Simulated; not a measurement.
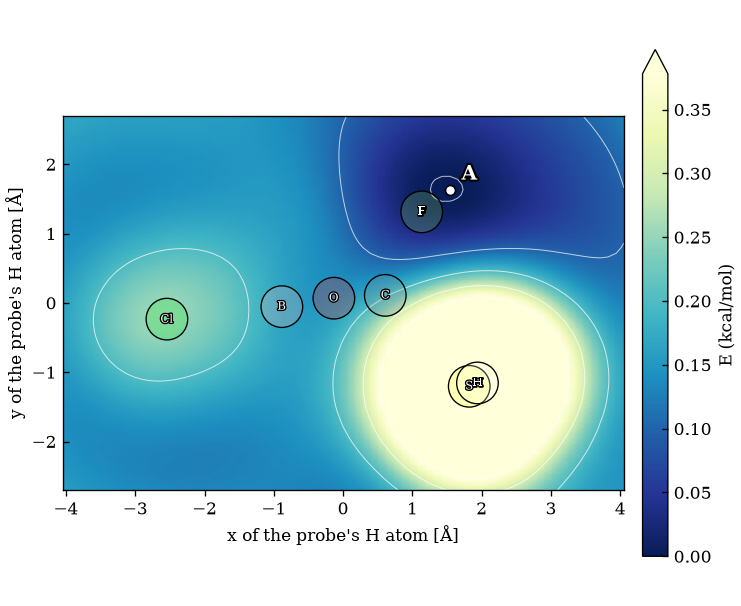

CHBClFOS (SMILES FC1(S)OB1Cl) with the probe H2. 
- The probe is moved over a plane parallel to the molecule's main plane, 3.67 Å above it.
- First axis: x of the probe's H atom. Second axis: y of the probe's H atom.
- Nothing is relaxed (molecule and probe rigid, the probe upright with H nearest the plane).
- Grid: 19 × 13 points.
- Points are written as (first, second).
- Energies: kcal/mol, counted from the lowest grid point.
- Level of theory: RHF/def2-SVPD.

In the figure: a smooth colour map with a few white contour lines, labelled circles for the molecule's atoms, projected on the plane, one colour for all values above the top of the scale, the point A. Between grid points the surface is interpolated.

What is the easiest way out of the well at A, and how high is the barrier?

The easiest path leads from the well at about (1.54 Å, 1.64 Å) to the well at about (−3.37 Å, 1.64 Å), about 0.14 kcal/mol higher. Its highest point lies about 0.15 kcal/mol above the bottom of the first well on the interpolated surface, at about (−1.33 Å, 2.12 Å). Seen from the upper well the barrier is about 0.013 kcal/mol. This is the barrier on the constrained surface; relaxing the other coordinates would change it.

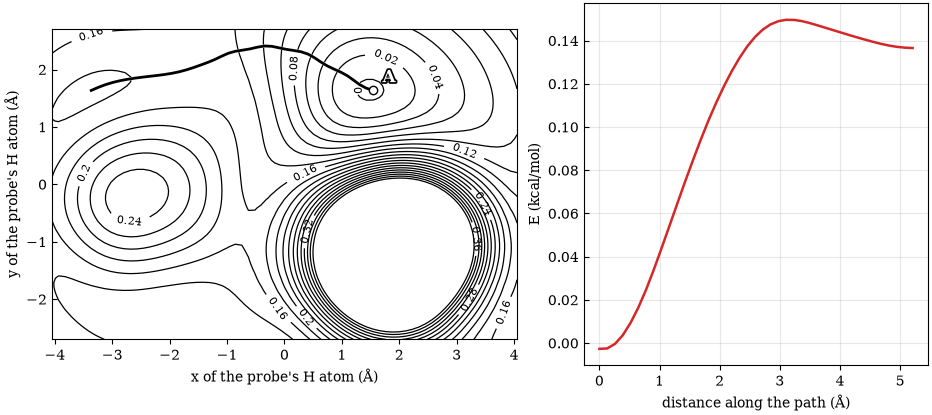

The picture shows contour lines labelled in kcal/mol (none above 0.38), a line along the lowest path, the energy along the path at the right. Between grid points the surface is interpolated.

The run behind this (9 atoms in its input) needed 30 min (wall time) on one thread of Arm Neoverse V2. Launch command: `dft run input.yaml --threads 1 --pin off --max-ram 2560MiB --backend cpu --events-out ev --progress --plain --runs-dir out`. The host was shared, and the program was a development build.
